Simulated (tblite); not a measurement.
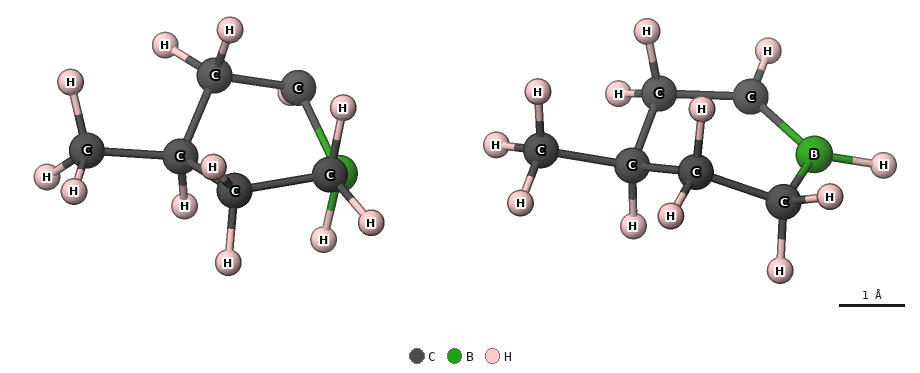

Two geometries of C₆H₁₂B (multiplicity 2), drawn at one scale. One is the start of a relaxation, the other its converged end. Style: ball-and-stick. Shown from a free direction.

Theory: GFN2-xTB geometry optimisation, gas phase in tblite 0.8.0. 

> Which geometry has the lower energy?

The right one is the relaxed one. After 115 geometry steps the energy has fallen by 38.7 kcal/mol. An H atom moves most after the best rigid fit: 1.95 Å. Largest moves by element: H 1.95 Å, C 0.49 Å, B 0.39 Å. Among the contacts that change: B–C 1.614 → 1.504 Å, C–C 1.490 → 1.530 Å, C–C 1.516 → 1.480 Å, C–H 1.127 → 1.094 Å. Bond angles that change, for instance: C–C–B 104.6° → 122.9°, B–C–H 112.2° → 123.1°, B–C–C 103.9° → 113.4°. Groups turn about C–C by about 40°. Cost: 0.58 s on 1 thread of Arm Neoverse V2, with other jobs on the host.
